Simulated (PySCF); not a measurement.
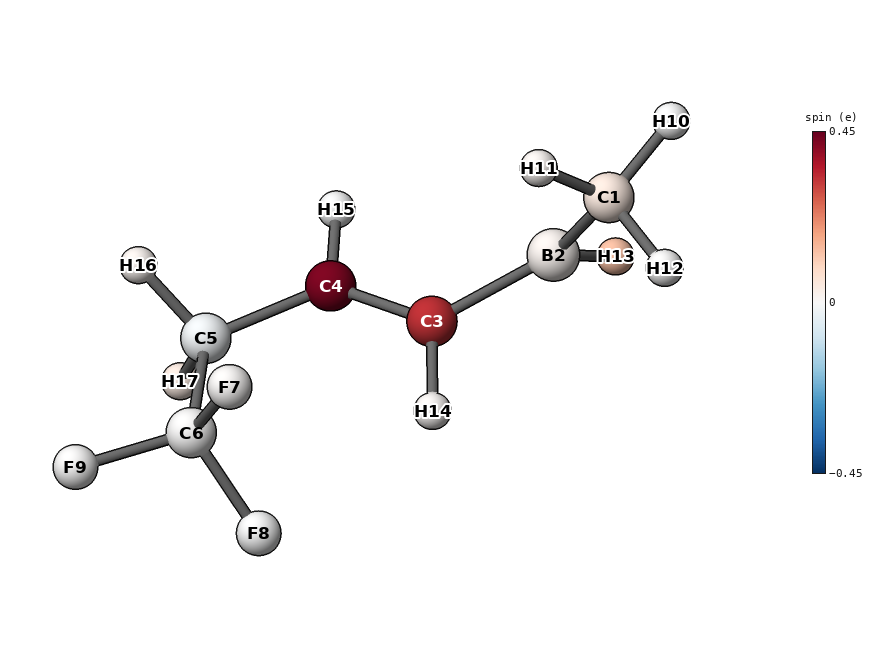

Atoms are coloured by their Mulliken spin populations. State: charge +1, doublet. Computed geometry: GFN2-xTB optimisation. No frequency run is at hand to confirm it as a minimum. Level of theory: UKS B3LYP, pcH-1 on B C F H, non-relativistic (PySCF 2.14.0).

**Which atom carries the largest spin population?**

C4 (0.42 e).

**Which atom has the lowest spin population?**

C5 (−0.02 e); a negative value comes from spin polarisation.

List the Mulliken spin populations.

| atom | value (e) |
| --- | --- |
| C1 | 0.04 |
| B2 | 0.01 |
| C3 | 0.33 |
| C4 | 0.42 |
| C5 | −0.02 |
| C6 | 0.00 |
| F7 | 0.01 |
| F8 | 0.00 |
| F9 | 0.00 |
| H10 | 0.00 |
| H11 | 0.01 |
| H12 | 0.00 |
| H13 | 0.13 |
| H14 | 0.01 |
| H15 | −0.01 |
| H16 | 0.02 |
| H17 | 0.04 |

Mulliken values depend strongly on the basis set. The geometry is semi-empirical. Around B such bond lengths and angles can be off by a tenth of an ångström or more and by several degrees, and values that hang on the shape move with them.

Run time: the PySCF run behind this (17 atoms in its input) needed 43 s (wall time) on one thread of AMD EPYC 9R45, with a peak memory of 1 GiB. The host was shared, so the time is rough.
